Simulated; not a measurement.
```sh
dft run in.yaml --threads 2 --pin off --events-out ev --progress --plain --max-ram 4352MiB
```

```yaml
crystal:
  periodic: [false, false, false]
  atoms:
    - {symbol: N, position_ang: [-0.712243, 1.658326, -0.346678]}
    - {symbol: Al, position_ang: [0.605468, 0.483524, -0.252121]}
    - {symbol: C, position_ang: [0.289410, -1.231509, 0.478845]}
    - {symbol: S, position_ang: [-0.069572, -2.725353, 0.126589]}
    - {symbol: H, position_ang: [-0.585292, 2.619751, -0.616521]}
    - {symbol: H, position_ang: [-1.674575, 1.486588, -0.107953]}
    - {symbol: H, position_ang: [2.084589, 0.891695, -0.627797]}
    - {symbol: H, position_ang: [-0.036548, -3.433721, 1.323483]}
basis:
  gaussian: {orbitals: def2-TZVPP}
hamiltonian: {xc: {name: B3LYP}, dispersion: d4}
```

Describe the molecule in this file.

Formula CH4AlNS. The point group is C1. Coordination: 1 N trigonal planar; 1 Al trigonal planar; 1 C bent; 1 S bent.

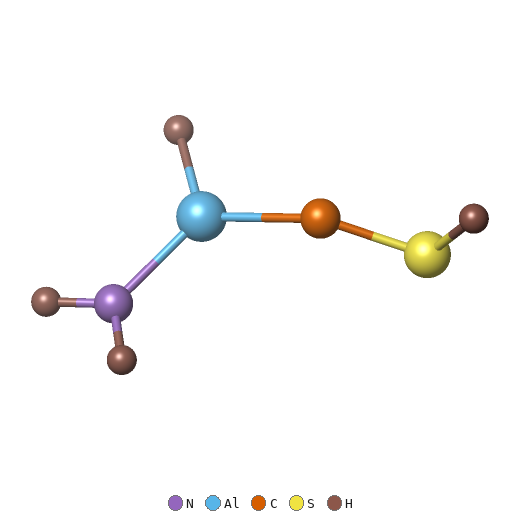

Run time: the B3LYP-D4/def2-TZVPP run behind this (8 atoms in its input) took 3 s on 2 threads of Arm Neoverse V2. The host was shared, so the time is rough. The program was a development build.
